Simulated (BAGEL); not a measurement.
# HF/cc-pVTZ (density fitting with cc-pvqz-jkfit) run of C2N2 (bisisocyanide)

What is the vertical singlet–triplet gap of C2N2 (bisisocyanide) at HF/cc-pVTZ (density fitting with cc-pvqz-jkfit)? 

The calculation is run with BAGEL 1.2.2.

3 further runs of the same task are left out: 1 that didn't finish, 2 set aside as unsound or not needed. Runs told in other sessions of the task aren't counted.

### 1 The structure to begin with

The species is C2N2 (4 atoms), meant as a singlet with charge 0. SMILES: `[C-]#[N+][N+]#[C-]`. The coordinates come from a PBE0-D4/def2-TZVP relaxation.

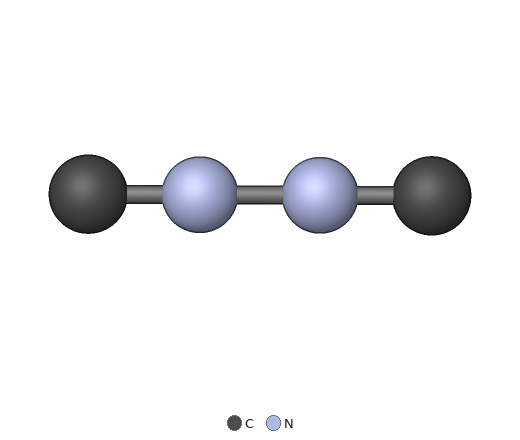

Viewed from a chosen angle; carbon dark grey, nitrogen light blue.

### 2 The energy at HF/cc-pVTZ (density fitting with cc-pvqz-jkfit)

input.json reads:

```json
{ "bagel": [

{
  "title": "molecule",
  "basis": "cc-pvtz.json",
  "df_basis": "cc-pvqz-jkfit",
  "angstrom": true,
  "geometry": [
    { "atom": "C", "xyz": [      -0.612040,       1.680100,       0.265350 ] },
    { "atom": "N", "xyz": [      -0.214170,       0.587980,       0.092870 ] },
    { "atom": "N", "xyz": [       0.214200,      -0.587980,      -0.092860 ] },
    { "atom": "C", "xyz": [       0.612010,      -1.680110,      -0.265370 ] }
  ]
},

{
  "title": "hf"
},

{
  "title": "print",
  "file": "orbitals.molden",
  "orbitals": true
}

]}
```

The basis set cc-pVTZ is read from a file made from the Basis Set Exchange's data (not shown).

The run is started by

```sh
$ BAGEL_NUM_THREADS=1 BAGEL input.json > input.out
```

What it wrote:

```text
* using 1 threads per process

  ===============================================================
  ===============================================================

  *** Geometry ***

  { "atom" : "C", "xyz" : [     -1.156588,      3.174929,      0.501439 ] },
  { "atom" : "N", "xyz" : [     -0.404723,      1.111121,      0.175499 ] },
  { "atom" : "N", "xyz" : [      0.404779,     -1.111121,     -0.175480 ] },
  { "atom" : "C", "xyz" : [      1.156531,     -3.174948,     -0.501477 ] },

  Number of auxiliary basis functions:      424

  Since a DF basis is specified, we compute 2- and 3-index integrals:
    o Being stored without compression. Storage requirement is 0.049 GB

  Number of basis functions:      120
  Number of electrons      :       26

    * METHOD: MOLECULE                             0.55

  *** RHF ***

  === Nuclear Repulsion ===
    81.8066228055

      * DIIS with orbital gradients will be used.

  === RHF iteration (cc-pvtz.json) ===
      0       -184.47967441          0.00928851           0.11
      1       -184.52862870          0.00696334           0.11
      2       -184.54537611          0.00211914           0.11
      3       -184.54829860          0.00041811           0.11
      4       -184.54844553          0.00012219           0.11
      5       -184.54845414          0.00001636           0.11
      6       -184.54845433          0.00000218           0.10
      7       -184.54845434          0.00000038           0.11
      8       -184.54845434          0.00000004           0.11
      9       -184.54845434          0.00000001           0.11
    * SCF iteration converged.

    * Permanent dipole moment:
           (   -0.000002,    -0.000017,    -0.000006) a.u.

    * METHOD: HF                                   1.37

    * METHOD: PRINT                                0.06

  ===============================================================
```

It took 2.4 s on 1 thread of Intel Xeon Platinum 8259CL at 2.50GHz (Skylake/Cascade Lake), shared host; peak memory 0.13 GiB.

### 3 The triplet at the same level

hf.json reads:

```json
{ "bagel": [

{
  "title": "molecule",
  "basis": "cc-pvtz.json",
  "df_basis": "cc-pvqz-jkfit",
  "angstrom": "true",
  "geometry": [
    { "atom": "C", "xyz": [   -0.612040,    1.680100,    0.265350 ] },
    { "atom": "N", "xyz": [   -0.214170,    0.587980,    0.092870 ] },
    { "atom": "N", "xyz": [    0.214200,   -0.587980,   -0.092860 ] },
    { "atom": "C", "xyz": [    0.612010,   -1.680110,   -0.265370 ] }
  ]
},
{ "title": "uhf", "nopen": 2 },
{ "title": "print", "file": "orbitals.molden", "orbitals": "true" }

]}
```

The basis set cc-pVTZ is read from a file made from the Basis Set Exchange's data (not shown).

The run is started by

```sh
$ BAGEL_NUM_THREADS=1 BAGEL hf.json > hf.out
```

What it wrote:

```text
* using 1 threads per process

  ===============================================================
  ===============================================================

  *** Geometry ***

  { "atom" : "C", "xyz" : [     -1.156588,      3.174929,      0.501439 ] },
  { "atom" : "N", "xyz" : [     -0.404723,      1.111121,      0.175499 ] },
  { "atom" : "N", "xyz" : [      0.404779,     -1.111121,     -0.175480 ] },
  { "atom" : "C", "xyz" : [      1.156531,     -3.174948,     -0.501477 ] },

  Number of auxiliary basis functions:      424

  Since a DF basis is specified, we compute 2- and 3-index integrals:
    o Being stored without compression. Storage requirement is 0.049 GB

  Number of basis functions:      120
  Number of electrons      :       26

    * METHOD: MOLECULE                             0.54

  *** Open-shell HF ***

  === Nuclear Repulsion ===
    81.8066228055

      * DIIS with orbital gradients will be used.

  === UHF iteration (cc-pvtz.json) ===
      0       -184.18483668          0.01886136           0.23
      1       -184.24790201          0.01706525           0.24
      2       -184.26319726          0.01545968           0.24
      3       -184.28782469          0.00191424           0.24
      4       -184.29311642          0.00064700           0.24
      5       -184.29464128          0.00038090           0.23
      6       -184.29578656          0.00016110           0.20
      7       -184.29597014          0.00010141           0.23
      8       -184.29608821          0.00004660           0.23
      9       -184.29610626          0.00007105           0.19
     10       -184.29610440          0.00006492           0.19
     11       -184.29610401          0.00004185           0.17
     12       -184.29611262          0.00003943           0.18
     13       -184.29611360          0.00001936           0.19
     14       -184.29611471          0.00001208           0.19
     15       -184.29611490          0.00001117           0.20
[... 42 lines of this table left out ...]
     58       -184.29611492          0.00000001           0.21
     59       -184.29611492          0.00000001           0.21
     60       -184.29611492          0.00000001           0.21
     61       -184.29611492          0.00000001           0.21
     62       -184.29611492          0.00000001           0.21
     63       -184.29611492          0.00000002           0.21
     64       -184.29611492          0.00000001           0.22
     65       -184.29611492          0.00000001           0.22
    * SCF iteration converged.

    * S^2 (UHF) is 2.2543

    * Permanent dipole moment:
           (   -0.000003,     0.000024,     0.000006) a.u.

    * METHOD: UHF                                 14.21

    * METHOD: PRINT                                0.05

  ===============================================================
```

It took 15 s on 1 thread of Intel Xeon Platinum 8259CL at 2.50GHz (Skylake/Cascade Lake), shared host; peak memory 0.13 GiB.

### 4 What came out

At HF/cc-pVTZ (density fitting with cc-pvqz-jkfit):

| quantity | value |
| --- | --- |
| singlet: total energy | -184.54845 Eh |
| singlet: dipole moment | 0.00 D |
| singlet: HOMO energy | -13.09 eV |
| singlet: LUMO energy | 2.32 eV |
| singlet: HOMO–LUMO gap | 15.41 eV |
| triplet: total energy | -184.29611 Eh |
| triplet: dipole moment | 0.00 D |
| triplet: ⟨S²⟩ | 2.254 |
| vertical energy of the triplet above the singlet | 6.867 eV |

In words: At this shape the triplet lies 6.87 eV (663 kJ/mol) above the singlet. ⟨S²⟩ (triplet) is 2.25 where a pure triplet has 2.00: the reference is spin-contaminated.
